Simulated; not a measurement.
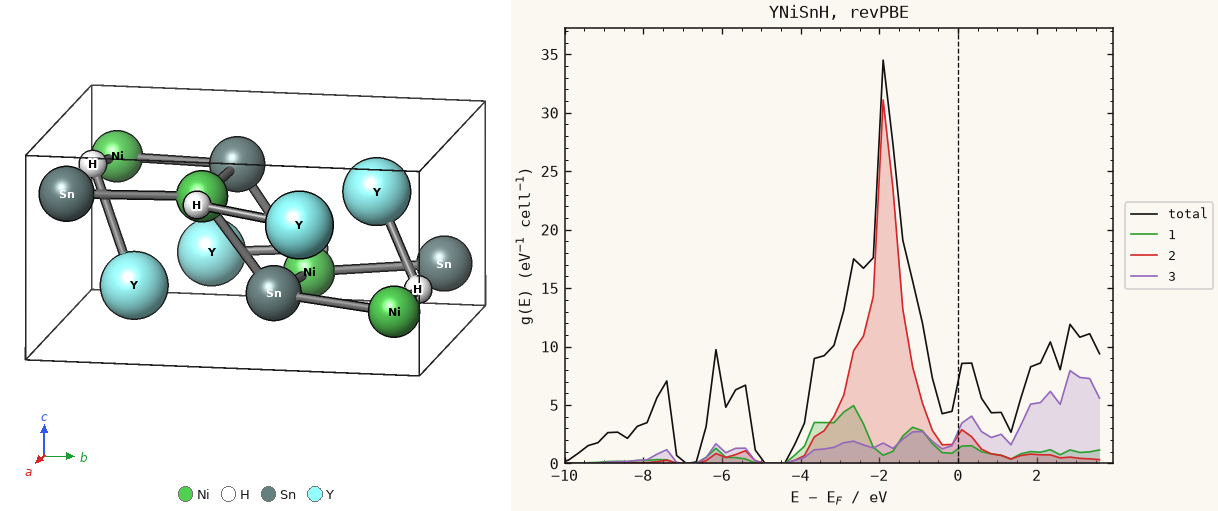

Density of states, beside the structure. Energies are counted from the Fermi level. The partial curves are projected on Löwdin-orthogonalised atomic shells.

System: YNiSnH, space group Pna2_1 (No. 33), 16 atoms in the cell; a = 7.09 Å, b = 8.28 Å, c = 4.31 Å, α = 90.00°, β = 90.00°, γ = 90.00°.

Method: DFT with revPBE, PAW plane waves, no spin polarisation, 5×4×8 k mesh, 420 eV cutoff, Fermi-Dirac smearing of 0.043 eV.

> Assign each number in the legend. The candidates: Ni 3d, Sn 5p, Y 4d.

1 is Sn 5p; 2 is Ni 3d; 3 is Y 4d.

> Metal or insulator, and how many states lie at the Fermi level?

It is a metal. The density of states at the Fermi level is about 6.5 per eV and cell (mean within 0.25 eV), or 0.41 per atom.

The run has no spin polarisation, so a magnetic state may lie lower. The structure was built from a prototype or by substitution, so it need not be a known phase. The atoms aren't at rest in this cell (largest force 1.3 eV/Å), so the relaxed material can differ.

Run time: the run behind this (16 atoms in its input) took 2.9 min of wall time on 2 threads (processor not recorded). The program was a development build.
